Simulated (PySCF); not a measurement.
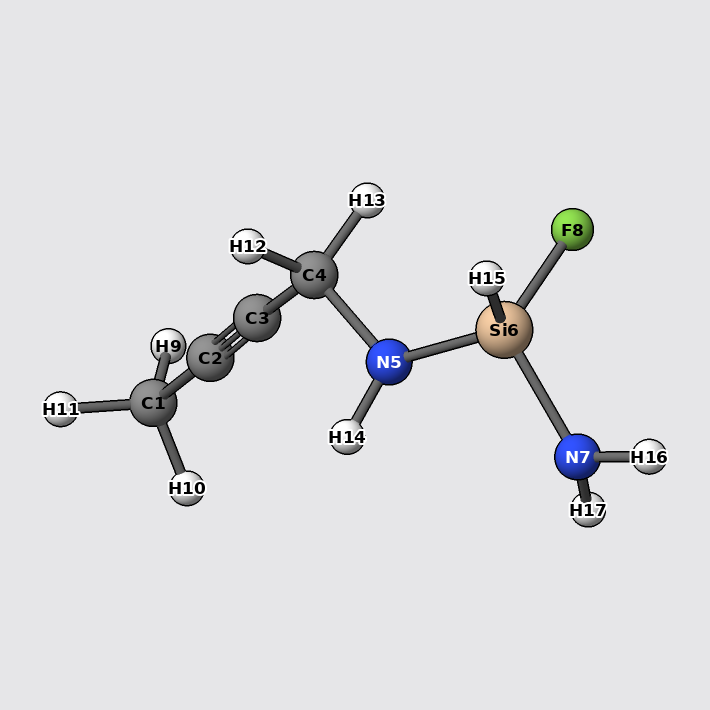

The questions are on isotropic NMR shieldings of the H atoms. The geometry was computed by an optimisation with GFN2-xTB. No frequency run is at hand to confirm it as a minimum. Properties computed with GIAO PBE0/pcSseg-1 NMR shielding, non-relativistic, gas phase (PySCF 2.14.0).

Q: Which H atom is the most shielded (lowest chemical shift)?

A: H14 (31.18 ppm).

Q: Which H atom is the least shielded (highest chemical shift)?

A: H15 (26.92 ppm).

Q: How wide is the range of H shifts?

A: 4.26 ppm.

List the isotropic NMR shieldings of the H atoms.

```
atom  σ (ppm)
  H9    29.69
 H10    29.72
 H11    29.73
 H12    27.84
 H13    27.99
 H14    31.18
 H15    26.92
 H16    30.88
 H17    30.64
```

The geometry is semi-empirical. Around Si such bond lengths and angles can be off by a tenth of an ångström or more and by several degrees, and values that hang on the shape move with them.

Run time: the PBE0/pcSseg-1 NMR shielding run behind this (17 atoms in its input) took 68 s of wall time on one thread of Arm Neoverse N1, with a peak memory of 0.84 GiB. The host was shared with other jobs, which can slow a run.
